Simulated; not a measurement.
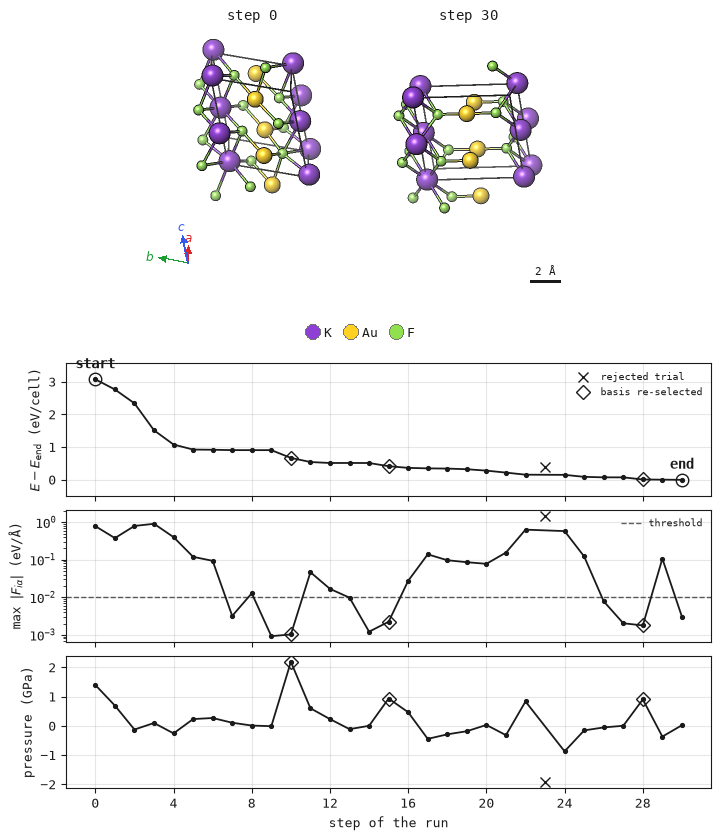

First and last geometry of a relaxation of a crystal of KAuF2 (built on the LiGaO2-166 type type), with the history of the run. A ball-and-stick model of the cell of the calculation, reduced to other axes, seen from a free direction. Lengths and directions refer to the drawn axes.

Case: shaken.

The calculation used an electronic-structure code, DFT, PBEsol, plane waves, PAW.

The input:
```yaml
crystal:
  lattice:
    - [3.9906756207, 2.0903189451, 10.7305705164]
    - [-1.8289996976, 1.0116760362, 5.3122960298]
    - [0.0541715499, -2.2041205572, 5.3694419715]
  atoms:
    - { symbol: K, position: [0.0136033601, -0.0585483646, 0.0526000243] }
    - { symbol: Au, position: [0.2507511003, 0.5080965996, 0.4986748079] }
    - { symbol: F, position: [0.3793578701, 0.737793239, 0.7600698187] }
    - { symbol: F, position: [0.1244066008, 0.226872188, 0.2315638215] }
    - { symbol: K, position: [0.5113254345, 0.013421955, -0.0261067999] }
    - { symbol: Au, position: [0.7589329657, 0.4994878389, 0.4835509872] }
    - { symbol: F, position: [0.8907666516, 0.7655518938, 0.7151515195] }
    - { symbol: F, position: [0.6209439364, 0.2498163887, 0.2742289082] }
kpoints:
  mp_grid: { grid: [4, 6, 6] }
hamiltonian:
  xc: pbesol
scf:
  occupations: { method: fermi_dirac, width: 0.05 }
relax:
  f_tol: 0.01
  cell: {}
  max_steps: 120
```

Launched with:
```bash
dft run input.yaml --threads 2 --pin off --max-ram 2211MiB --backend cpu --events-out ev --progress --plain --runs-dir out
```

Question: Did the run converge, and what did it change?

Answer: The run was cut off at its time limit before the relaxation converged, so the last structure is only a point on the way. F4 moves most relative to the cell: 1.38 Å roughly along [3 −1 1]. Largest moves by element: F 1.38 Å, K 0.22 Å, Au 0.06 Å. The volume changes by +7.8 %, with a 3.727 → 3.268 Å (−12.3 %), b 5.709 → 6.678 Å (+17.0 %), c 6.635 → 7.286 Å (+9.8 %), α 79.4° → 89.9°, β 89.3° → 116.3°, γ 72.5° → 89.8°. Near-neighbour distances that change, for instance: K1–F8 4.798 → 2.673 Å, F4–K5 4.642 → 2.674 Å, K5–F7 4.601 → 2.674 Å, K1–F3 4.416 → 2.673 Å. New bonds form: F4–K5 (4.64 → 2.67 Å), K1–F3 (4.42 → 2.67 Å), K1–F8 (4.80 → 2.67 Å), K5–F7 (4.60 → 2.67 Å). Bond angles that change, for instance: K1–F4–Au2 165.8° → 120.4°, K1–F4–Au2 82.2° → 120.2°, Au2–F4–K5 84.6° → 120.1°. Within 0.06 Å the space group is P1 at the start and P4/mmm at the end; at a tighter tolerance small leftover displacements or strains of the cell lower it. The energy falls by 3.077 eV per cell of the calculation in 26 accepted moves (30 points after the start). Largest force component: 0.79 eV/Å at the start, 0.003 eV/Å at the end. The pressure goes from 1.40 to 0.03 GPa. The line search rejected the trial step at point 23 of the run. The SCF was repeated 3 times at an unchanged geometry on a basis and grid sized afresh for the cell, which shifted the energy by 0.237 eV per cell of the calculation at most.

```
step  E − E(0), meV/atom  largest force component, eV/Å  pressure, GPa  volume, Å³/atom                      note
   0                0.00                         0.7855           1.40           16.526                          
   1              -38.90                         0.3782           0.70           16.595                          
   2              -91.93                         0.7961          -0.12           16.921                          
   3             -195.10                         0.9089           0.10           17.704                          
   4             -249.59                         0.4011          -0.25           18.161                          
   5             -268.77                         0.1197           0.24           18.131                          
   6             -269.53                         0.0937           0.27           18.114                          
   7             -270.89                         0.0032           0.11           18.123                          
   8             -270.98                         0.0128           0.01           18.151                          
   9             -271.00                         0.0009          -0.01           18.149                          
  10             -300.68                         0.0010           2.19           18.149  same geometry, new basis
  11             -316.50                         0.0466           0.61           19.126                          
  12             -320.17                         0.0168           0.23           19.483                          
  13             -320.08                         0.0098          -0.11           19.625                          
  14             -320.17                         0.0012           0.01           19.593                          
  15             -332.45                         0.0022           0.94           19.593  same geometry, new basis
  16             -338.84                         0.0275           0.47           20.027                          
  17             -340.74                         0.1395          -0.44           20.395                          
  18             -341.57                         0.0973          -0.29           20.272                          
  19             -344.07                         0.0861          -0.18           19.810                          
  21             -356.96                         0.1554          -0.31           18.270                          
  22             -364.92                         0.6344           0.84           17.857                          
  23             -334.46                         1.5072          -1.93           17.227                  rejected
  24             -365.58                         0.5808          -0.87           18.105                          
  25             -373.14                         0.1225          -0.15           17.715                          
  26             -375.10                         0.0078          -0.05           17.620                          
  27             -375.15                         0.0020           0.01           17.596                          
  28             -383.28                         0.0018           0.91           17.596  same geometry, new basis
  29             -383.96                         0.1069          -0.36           17.948                          
  30             -384.59                         0.0030           0.03           17.817
```

Run time: the PBEsol relaxation behind this (8 atoms in its input) was stopped at its time limit after 25 min of wall time on 2 threads of Intel Xeon at 2.5 GHz (Skylake/Cascade Lake), with a peak memory of 0.71 GiB. The host was shared with other jobs. The program was a development build.
